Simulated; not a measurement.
# AlBCl2H4O: what the fields show

Input file:

```
crystal:
  periodic: [false, false, false]
  atoms:
    - { symbol: B, position_ang: [-0.036159, 0.593679, 0.150072] }
    - { symbol: Cl, position_ang: [0.411202, 0.495247, 1.917477] }
    - { symbol: H, position_ang: [0.79955, 0.389854, -0.64406] }
    - { symbol: Cl, position_ang: [-1.6002, 1.224079, -0.312112] }
    - { symbol: O, position_ang: [-0.472158, -1.970033, 0.302986] }
    - { symbol: Al, position_ang: [-0.960998, -3.434875, -0.432766] }
    - { symbol: H, position_ang: [-0.628432, -4.79357, 0.306722] }
    - { symbol: H, position_ang: [-1.708614, -3.320199, -1.815052] }
    - { symbol: H, position_ang: [-0.068489, -1.929182, 1.183632] }
basis:
  gaussian: { orbitals: "6-31G*" }
hamiltonian:
  xc: hf
relax:
  f_tol: 0.03
  max_steps: 50
output:
  orbitals: {}
```

Launched as:

```sh
dft run input.yaml --threads 1 --pin off --max-ram 2048MiB --backend cpu --events-out ev --progress --plain --runs-dir out
```

The fields are those of the run's last geometry, not of the input's.

All numbers below come from an electronic-structure code, RHF/6-31G*.

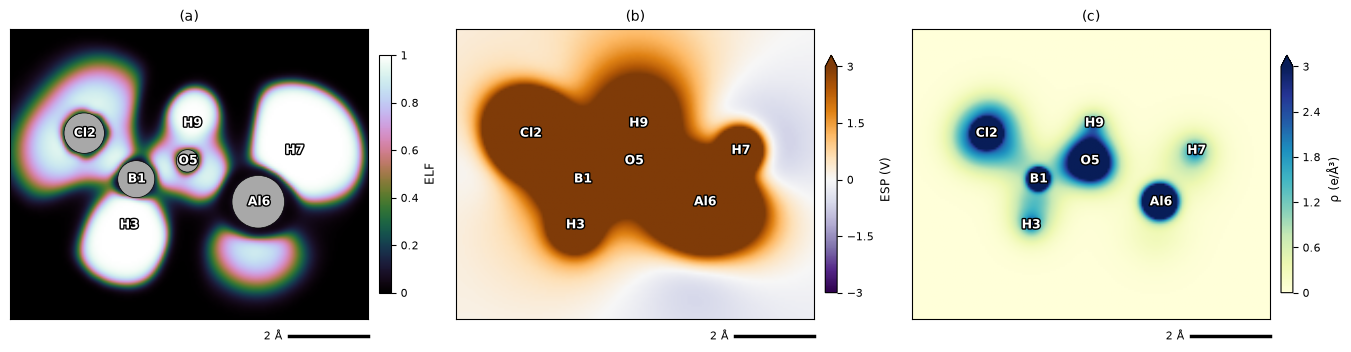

Figure 1. (a) ELF; (b) molecular electrostatic potential; (c) electron density on the plane of atoms Cl2, B1 and H3. Grey discs cover the atomic cores in the ELF map.

> What do the fields say about this system?

The section cuts through B, Cl, H, O and Al sites.
B–O (1.37 Å): the density is about 2.1 e/Å³ at the midpoint; the ELF peaks at about 0.90 between the atoms; a polar covalent bond.
B–Cl (1.75 Å): the density is about 1.4 e/Å³ at the midpoint; the ELF peaks at about 0.95 between the atoms: a polar covalent bond.
Al–O (2.07 Å): ρ at the midpoint is about 0.33 e/Å³; the ELF peaks at about 0.90 in the valence shell of O, 0.6 Å from its nucleus, and is about 0.45 at the midpoint.
O–H (0.95 Å): ρ at the midpoint is about 3.8 e/Å³; the ELF climbs to about 1 towards the hydrogen, as it does in any bond to H (a covalent bond by its length).
B–H (1.17 Å): ρ is about 1.4 e/Å³ halfway; the ELF climbs to about 1 towards the hydrogen: an ordinary covalent bond to hydrogen.
The ELF also peaks beside Cl2, away from the bonds: lone-pair regions.
In this plane, outside the dense part of the molecule, the potential is most negative (−0.7 V) near H7.

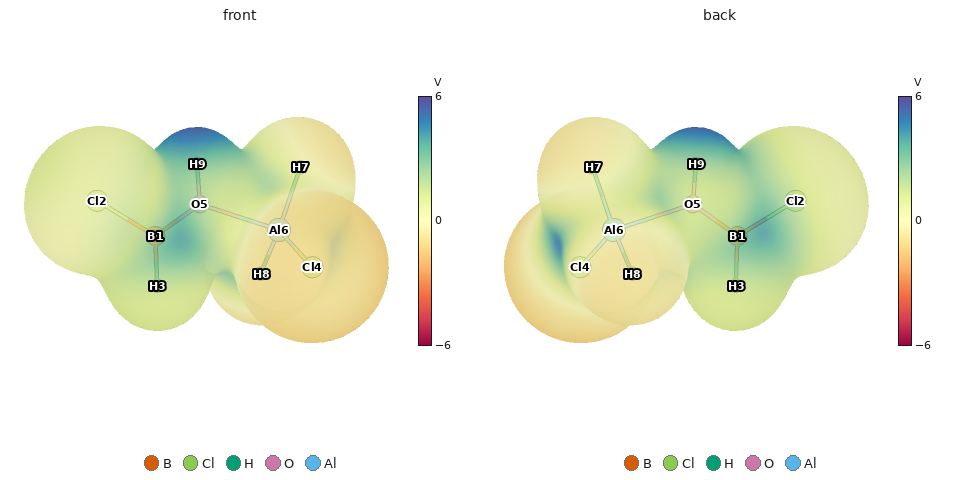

Figure 2. The molecular electrostatic potential painted on the density surface at 0.004 e/bohr³, seen from the front and from behind; the colour scale runs from red (negative) to blue (positive).

> Where is the surface potential most negative and most positive?

The most negative region (about −1.3 V) lies over Cl4, the most positive (about +5.3 V) over H9. Cl2 shows a σ-hole: about +1.1 V at the tip opposite its bond, against about +0.6 V on its flanks.

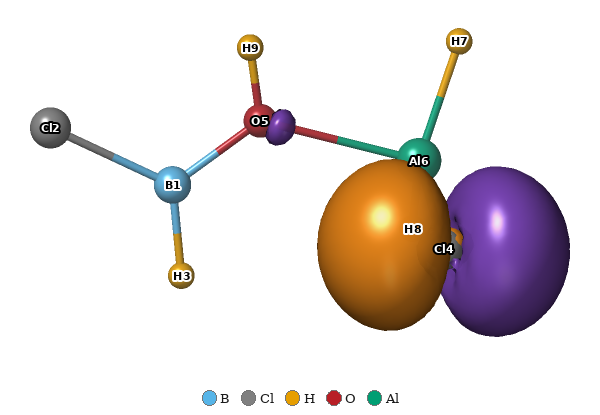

Figure 3. The HOMO−1 at ±0.15 Å⁻³ᐟ² (orange and purple are the two phases), seen across its widest extent.

> Where does this orbital lie, and at what energy?

It lies mainly on Cl4 (about 90 %); largely a lone pair of Cl4. Its energy is −11.89 eV.

Timing: the run behind this (9 atoms in its input) needed 88 s on one thread of Arm Neoverse V2, with a peak memory of 0.19 GiB. The host was shared, so the time is rough. The program was a development build.
